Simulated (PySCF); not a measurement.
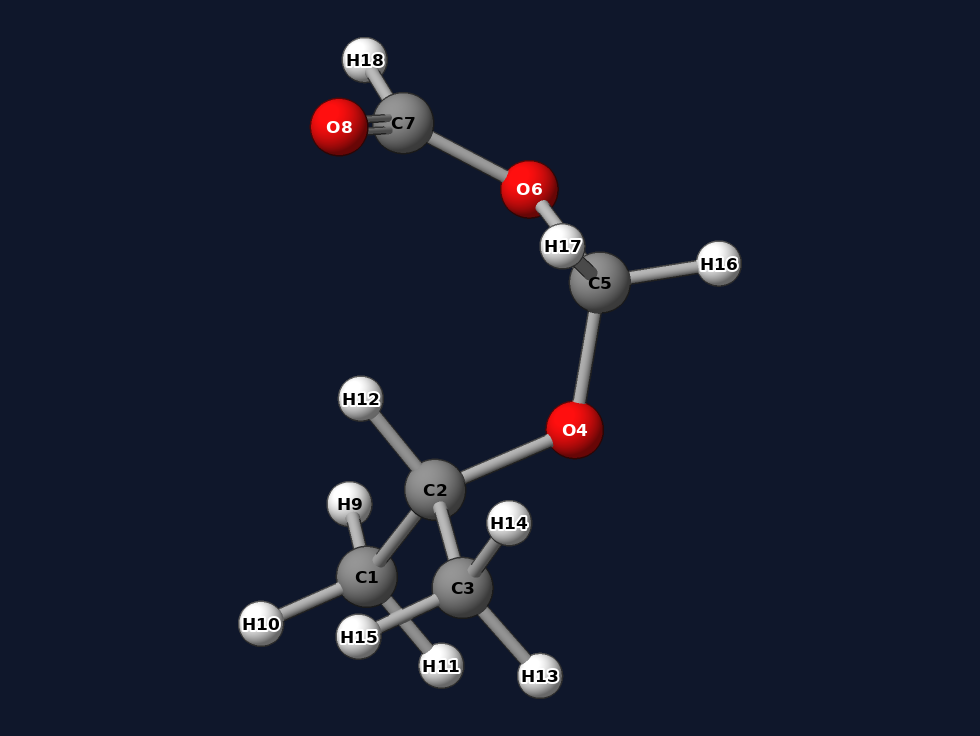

The questions are on isotropic NMR shieldings of the C atoms. Geometry: an image of a reaction path computed with GFN2-xTB, not a minimum. Method: GIAO PBE0/pcSseg-1 NMR shielding, non-relativistic, gas phase (PySCF 2.14.0).

Question: Which C atom is the most shielded (lowest chemical shift)?

Answer: C3 (162.4 ppm).

Question: Which C atom is the least shielded (highest chemical shift)?

Answer: C7 (19.3 ppm).

Question: How wide is the range of C shifts?

Answer: 143.1 ppm.

List the isotropic NMR shieldings of the C atoms.

```json
{"atom": "C1", "σ (ppm)": "161.3"}
{"atom": "C2", "σ (ppm)": "109.7"}
{"atom": "C3", "σ (ppm)": "162.4"}
{"atom": "C5", "σ (ppm)": "98.5"}
{"atom": "C7", "σ (ppm)": "19.3"}
```

The PBE0/pcSseg-1 NMR shielding run behind this (18 atoms in its input) took 21 s on one thread of Arm Neoverse V2, with a peak memory of 0.93 GiB. The host was shared with other jobs, which can slow a run.
